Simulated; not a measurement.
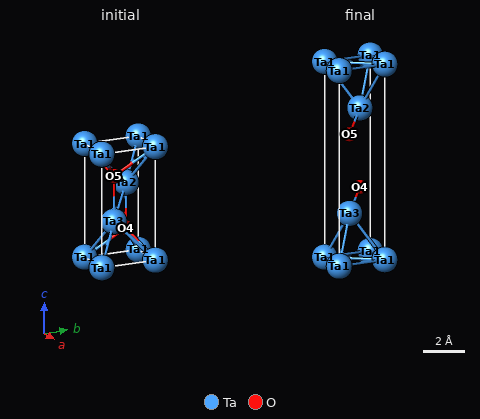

The structure of crystalline Ta3O2 (built on the A-type sesquioxide_164 type) (coarse preliminary run) before (left) and after (right) a relaxation, at one scale.

The picture is a ball-and-stick view of the cell of the calculation, seen slightly off an axis.

Case: anti-A-type sesquioxide type (P-3m1, No. 164).

Level of theory: DFT PBE, scalar-relativistic, plane waves, PAW.

The input:
```yaml
crystal:
  lattice:
    - [3.6155525704, 0.0, 0.0]
    - [-1.8077762852, 3.1311603747, 0.0]
    - [0.0, 0.0, 5.6252125016]
  atoms:
    - { symbol: Ta, position: [0.0, 0.0, 0.0] }
    - { symbol: Ta, position: [0.3333333333, 0.6666666667, 0.645] }
    - { symbol: Ta, position: [0.6666666667, 0.3333333333, 0.355] }
    - { symbol: O, position: [0.3333333333, 0.6666666667, 0.245] }
    - { symbol: O, position: [0.6666666667, 0.3333333333, 0.755] }
basis:
  ecutwfc: 420
kpoints:
  mp_grid: { grid: [6, 6, 4] }
hamiltonian:
  xc: pbe
scf:
  occupations: { method: gaussian, width: 0.1 }
  lower_state_search: "off"
output:
  forces: true
  stress: true
  eigenvalues: true
relax:
  adjacent_minimum: "off"
  f_tol: 0.04
  max_steps: 70
  cell: { stress_tol: 0.4 }
```

Command:
```bash
dft run input.yaml --threads 1 --pin off --max-ram 2560MiB --backend cpu --events-out ev --progress --plain --runs-dir out
```

Q: Summarise the run.

A: Over 24 accepted moves (28 points after the start) the energy falls by 1257 meV per atom. The largest force component goes from 3.7 to 0.017 eV/Å. The pressure goes from 16.86 to 0.02 GPa. The line search rejected the trial step at point 13 of the run, counted from 0. At 3 points the geometry stayed and the basis and grid were re-selected for the new cell (energy shift of 169 meV per atom at most each time). The largest moves relative to the cell, 1.08 Å, are those of Ta2 and Ta3. Ta2 goes along +c. Largest moves by element: Ta 1.08 Å, O 1.04 Å. The drawn cell changes as follows: a = b 3.616 → 3.075 Å (−15.0 %), c 5.625 → 9.689 Å (+72.2 %); the volume changes by +24.6 %. Some distances before and after: Ta2–Ta3 2.649 → 5.278 Å, Ta2–O4 2.250 → 3.918 Å, Ta1–O4 2.501 → 3.846 Å, Ta1–Ta1 3.616 → 3.075 Å. Near contacts open: Ta2–O4 (2.25 → 3.92 Å), Ta2–Ta3 (2.65 → 5.28 Å), Ta3–O5 (2.25 → 3.92 Å). Among the angles between lasting bonds that change: Ta1–Ta3–O4 57.1° → 98.6°, Ta1–Ta3–O4 119.8° → 157.6°, Ta3–O4–Ta3 112.3° → 96.3°. The space group stays P-3m1 (No. 164).

Run time: the PBE cell relaxation behind this (5 atoms in its input) needed 3.1 min on one thread of Arm Neoverse N1, with a peak memory of 0.37 GiB. The host was shared, and the program was a development build.
